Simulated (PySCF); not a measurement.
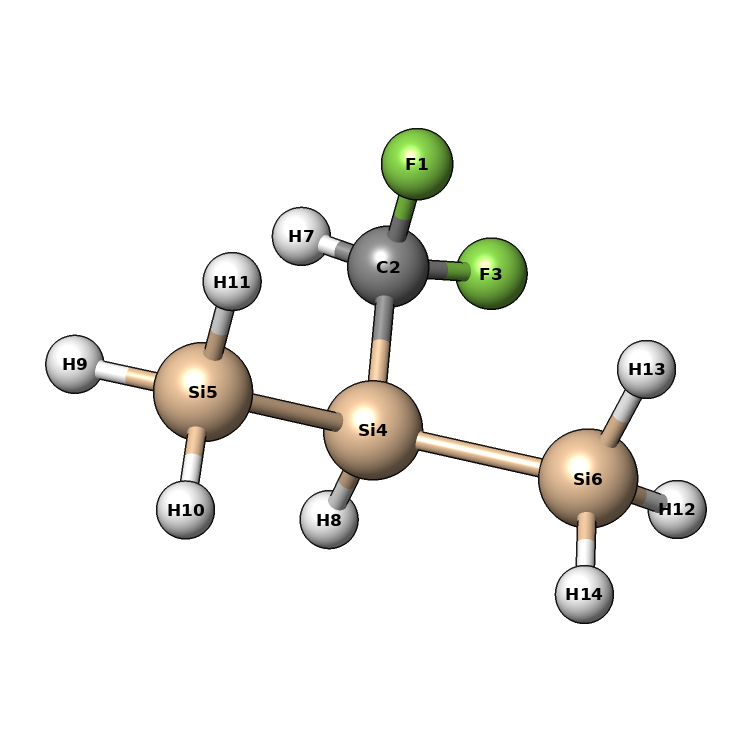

Every bond is drawn as one stick. The geometry was computed by an optimisation with GFN2-xTB. No frequency run is at hand to confirm it as a minimum. Computed with PBE0/pcSseg-1 (PySCF 2.14.0).

List the Mayer bond orders of F1–C2, C2–F3, C2–Si4, C2–H7, Si4–Si5, Si4–Si6, Si4–H8, Si5–H9, Si5–H10, Si5–H11, Si6–H12, Si6–H13, Si6–H14.

| bond | Mayer order | length (Å) |
| --- | --- | --- |
| F1–C2 | 0.90 | 1.368 |
| C2–F3 | 0.91 | 1.365 |
| C2–Si4 | 0.83 | 1.949 |
| C2–H7 | 0.94 | 1.099 |
| Si4–Si5 | 0.89 | 2.327 |
| Si4–Si6 | 0.90 | 2.330 |
| Si4–H8 | 0.93 | 1.479 |
| Si5–H9 | 0.93 | 1.467 |
| Si5–H10 | 0.93 | 1.465 |
| Si5–H11 | 0.93 | 1.464 |
| Si6–H12 | 0.94 | 1.464 |
| Si6–H13 | 0.93 | 1.465 |
| Si6–H14 | 0.93 | 1.468 |

The geometry is semi-empirical. Around Si such bond lengths and angles can be off by a tenth of an ångström or more and by several degrees, and values that hang on the shape move with them.

The PBE0/pcSseg-1 NMR shielding run behind this (14 atoms in its input) took 35 s of wall time on one thread of Arm Neoverse N1, with a peak memory of 0.75 GiB. The host was shared, so the time is rough.
